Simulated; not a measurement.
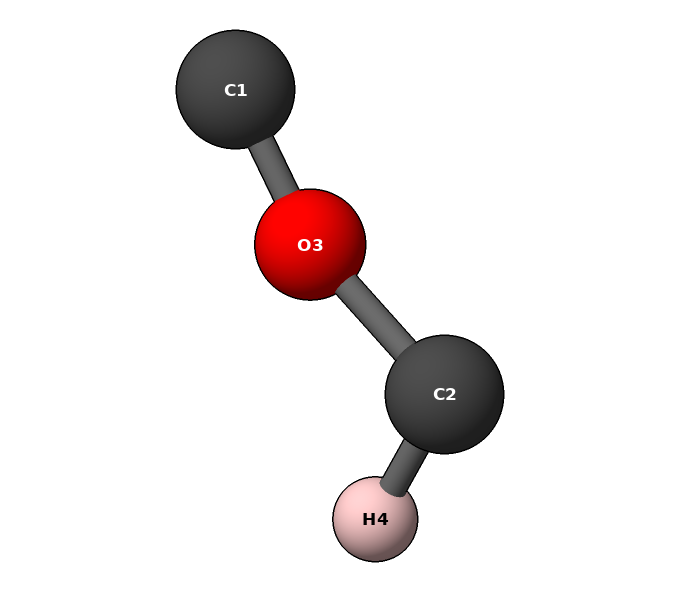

The questions are on Mulliken charges. State: charge +1, singlet. Computed geometry: PBE-D4/def2-SVP optimisation. No frequency run is at hand to confirm it as a minimum. Method: RKS PBE-D4/def2-SVP.

> Which atom carries the highest charge (most positive or least negative)?

C1 (0.40 e).

> And the lowest?

O3 (0.03 e).

List the Mulliken charges.

```tsv
atom	value (e)
C1	0.40
C2	0.37
O3	0.03
H4	0.20
```

Mulliken values depend strongly on the basis set and can even reverse the polarity of a bond.

Run time: the run behind this (4 atoms in its input) took 5.5 s of wall time on 2 threads of Arm Neoverse V1. The host was shared, so the time is rough. The program was a development build.
